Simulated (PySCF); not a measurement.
## Electronic structure of C₄H₁₂BNSi (SMILES B[SiH2]NC1CCC1) in real space

```xyz
19

B     3.6741   -0.3261   -0.2886
Si    1.8601   -0.4812   -0.9873
N     0.7283   -0.2302    0.2937
C    -0.6893   -0.3203    0.1379
C    -1.4792    0.9734   -0.1747
C    -2.4679    0.6199    0.9462
C    -1.5208   -0.4901    1.4259
H     4.5750   -0.7005   -0.9328
H     3.9332    0.1470    0.7493
H     1.6126    0.4322   -2.1386
H     1.4694   -1.8030   -1.5198
H     0.9763    0.4142    1.0310
H    -0.8880   -1.1018   -0.5960
H    -0.8946    1.8674    0.0355
H    -1.8914    1.0485   -1.1780
H    -3.4121    0.2326    0.5694
H    -2.6744    1.4111    1.6642
H    -1.9658   -1.4700    1.5822
H    -0.9551   -0.2140    2.3145
```

Geometry: GFN2-xTB.

Computed with PySCF 2.14.0, B3LYP/def2-SVPD, SCF density, gas phase.

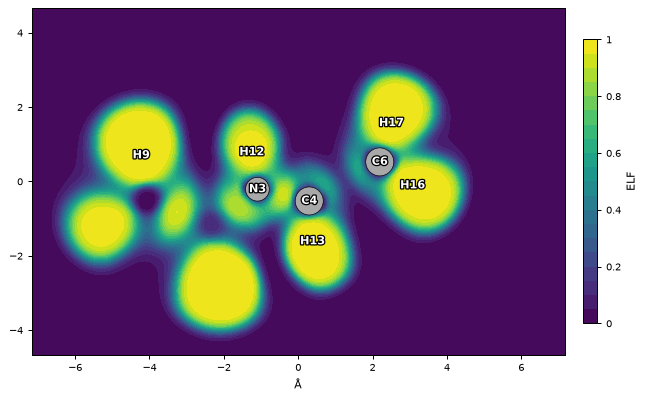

Figure 1. ELF on the plane of atoms N3, C4 and H13. Grey discs cover the atomic cores.

Q: Read the bonding off the picture.

A: The section cuts through N, C and H sites.
C–N (1.43 Å): the ELF peaks at about 0.95 between the atoms: a covalent bond.
N–H (1.01 Å): the ELF climbs to about 1 towards the hydrogen, as it does in any bond to H (a covalent bond by its length).
C–H (1.09 Å): the ELF climbs to about 1 towards the hydrogen: a covalent bond by its length.

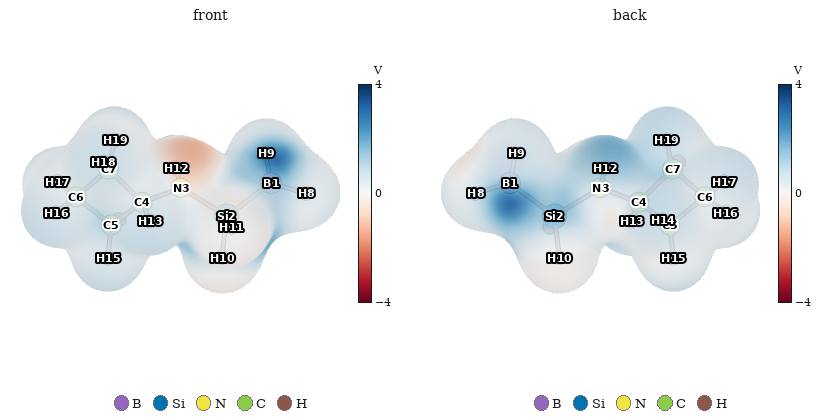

Figure 2. The molecular electrostatic potential painted on the density surface at 0.004 e/bohr³, seen from the front and from behind; red is negative and blue positive.

Q: Which sites attract a positive test charge, and which a negative one?

A: A positive charge is drawn to the negative regions and a negative charge to the positive ones. The most negative region (about −1.3 V) lies over N3, the most positive (about +2.9 V) over B1. N3 is a likely acceptor of a hydrogen bond.

Q: How polar is the molecule by this calculation?

A: Its dipole moment is 0.84 D.

Run time: the TDDFT B3LYP/def2-SVPD run behind this (19 atoms in its input) took 99 s (wall time) on one thread of Arm Neoverse N1, with a peak memory of 0.96 GiB. The host was shared with other jobs.
